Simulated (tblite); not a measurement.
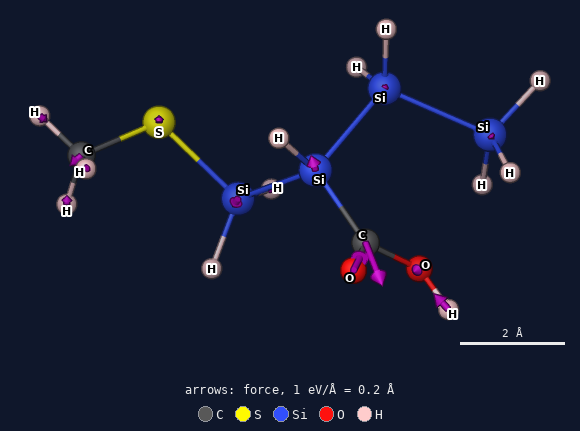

Starting geometry of C2H12O2SSi4 with the computed forces as purple arrows. Style: ball-and-stick. Shown at a tilt.

Computed with tblite, GFN2-xTB geometry optimisation, gas phase. 

Q: What follows when this structure is relaxed?

A: It isn't relaxed: the largest force vector, on a C atom, is 5.92 eV/Å. The final displacements have little in common with the starting forces (cosine between the two patterns 0.07). Over 247 geometry steps the energy falls by 26.8 kcal/mol. An H atom moves most after the best rigid fit: 2.33 Å. Largest moves by element: H 2.33 Å, S 1.37 Å, C 1.27 Å, Si 0.98 Å, O 0.65 Å. Near-neighbour distances that change, for instance: Si–Si 2.216 → 2.328 Å, C–Si 1.821 → 1.906 Å, Si–Si 2.261 → 2.341 Å, C–O 1.274 → 1.203 Å. Among the angles between lasting bonds that change: C–S–Si 112.1° → 100.0°, Si–Si–Si 107.3° → 118.4°, Si–Si–C 114.1° → 103.4°. Among other motions, groups turn about Si–Si by about 55°, S–Si by about 50°. Cost: 6.4 s on 1 thread of Arm Neoverse N1, on a shared host.
